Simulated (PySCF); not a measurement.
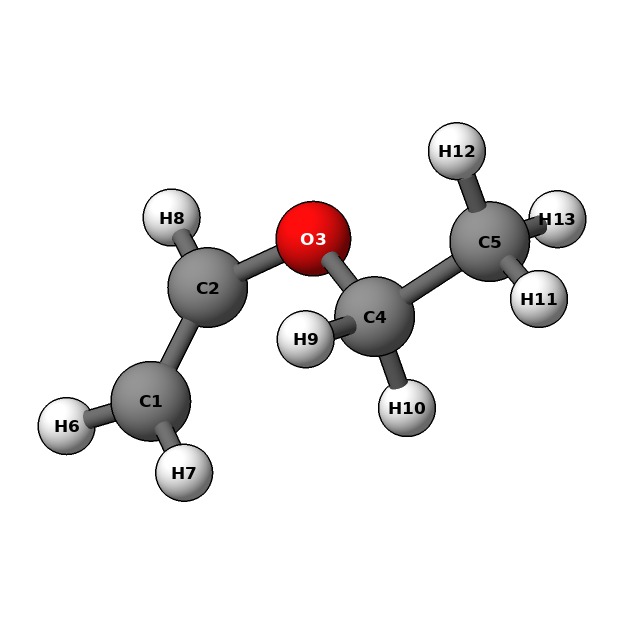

Computed geometry: GFN2-xTB optimisation. No frequency run is at hand to confirm it as a minimum. Properties computed with GIAO PBE0/pcSseg-1 NMR shielding, non-relativistic, gas phase (PySCF 2.14.0). Principal shieldings σ11 ≤ σ22 ≤ σ33, span Ω = σ33 − σ11, skew κ = 3(σiso − σ22)/Ω.

Give the shielding tensors of the O atoms.

```json
{"atom": "O3", "σ11": "77.8", "σ22": "221.3", "σ33": "271.4", "σiso": "190.2", "Ω": "193.6", "κ": "−0.48"}
```

Shieldings and span in ppm.

Timing: the PBE0/pcSseg-1 NMR shielding run behind this (13 atoms in its input) took 7.7 s (wall time) on one thread (processor not recorded).
